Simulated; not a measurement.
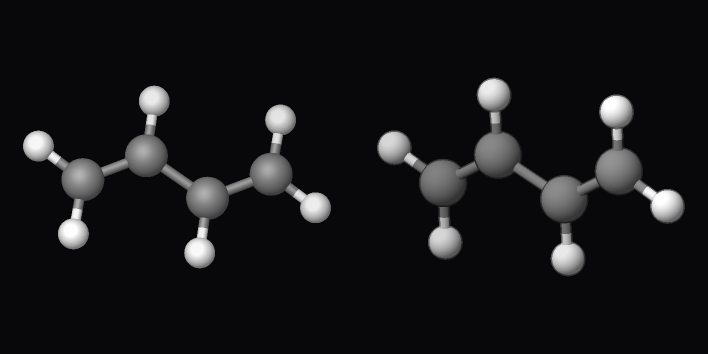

Two views of one molecule. Colours: carbon grey, hydrogen white.

The geometry was computed by an optimisation with PBE0-D4/def2-TZVP. No frequency run is at hand to confirm it as a minimum.

Count the atoms of each element.

C₄H₆, 10 atoms: 4 carbon and 6 hydrogen.

How many bonds of each kind are drawn?

6 C–H, 3 C–C. Sticks follow a distance rule.

How many atoms are distinct by symmetry?

5: 2 C, 2 C, 2 H, 2 H, 2 H.

What is the point group of this geometry?

C2h.

Run time: the PBE0-D4/def2-TZVP relaxation behind this (10 atoms in its input) needed 6.5 s of wall time on one NVIDIA H100 GPU, with 2 threads (processor not recorded). The GPU was shared, and the program was a development build.
